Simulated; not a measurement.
# 2H-WS₂ 5 layers, 2H (AA'): how its atoms lie

2H-WS₂ 5 layers, 2H (AA'); a = 3.155 Å in the plane. Cell and atoms were relaxed with PBE with D3(BJ) dispersion.

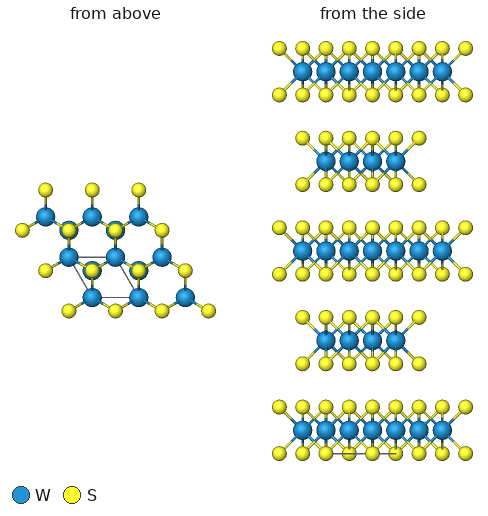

Five layers lie on one another. The gap between them, from the highest nuclei of one to the lowest of the next, measures 2.92 or 2.93 Å, and no bonds cross it. The closest atoms on its two sides are 3.45 Å apart. Each W has six S neighbours, 2.41 Å away, at the corners of a trigonal prism. Seen from above, the lower neighbours of W hide right under the upper ones, as in any trigonal prism that stands upright.

Cost of the run (cell relaxation, PBE-D3(BJ), WS2, 15 atoms, k-mesh 12×12×1, cutoff 420 eV): 9.9 min of wall time on 4 threads of Arm Neoverse V1, shared host.
